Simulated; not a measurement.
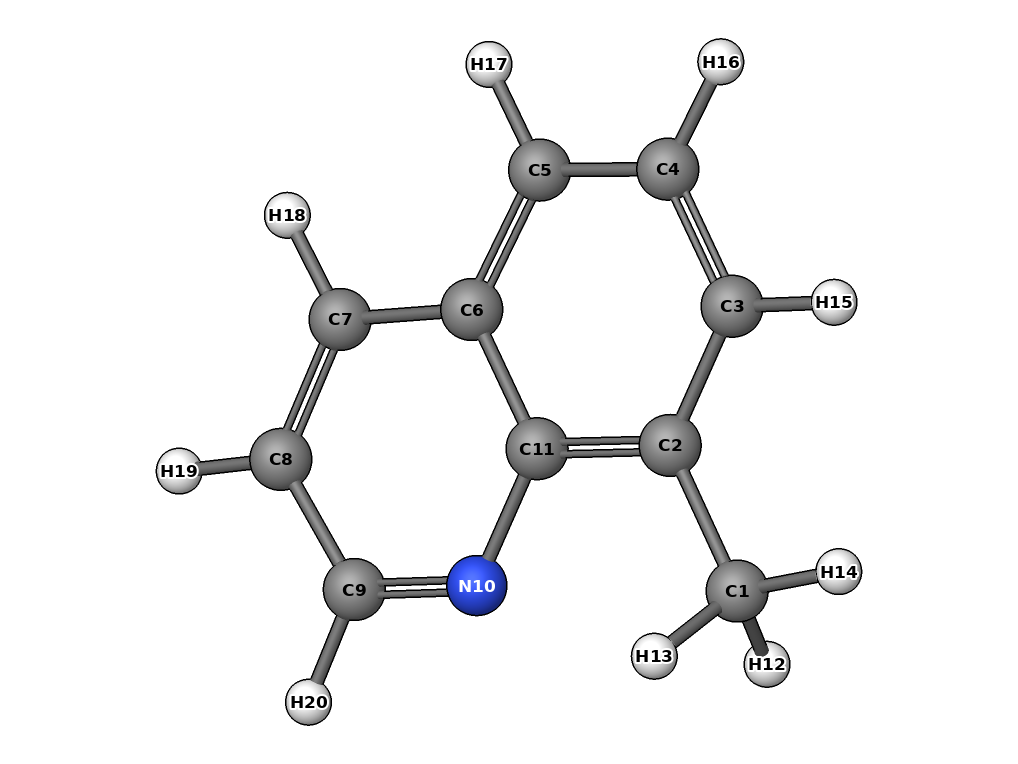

The questions are on Mulliken charges. The computed structure is the end point of a PBE-D4/def2-SVP optimisation. No frequency run is at hand to confirm it as a minimum. Method: RKS PBE-D4/def2-SVP.

> Which atom carries the highest charge (most positive or least negative)?

C1 (0.08 e).

> And the lowest?

N10 (−0.09 e).

List the Mulliken charges.

```
atom  value (e)
  C1       0.08
  C2      −0.06
  C3      −0.06
  C4       0.03
  C5      −0.03
  C6       0.06
  C7       0.02
  C8      −0.01
  C9       0.02
 N10      −0.09
 C11      −0.04
 H12       0.04
 H13       0.04
 H14       0.01
 H15      −0.02
 H16       0.00
 H17      −0.02
 H18      −0.01
 H19       0.00
 H20       0.01
```

Mulliken values depend strongly on the basis set and can even reverse the polarity of a bond.

Cost: the run behind this (20 atoms in its input) needed 13 s (wall time) on one NVIDIA H100 GPU, with 4 threads of AMD EPYC 7R13. The host and GPU were shared, and the program was a development build.
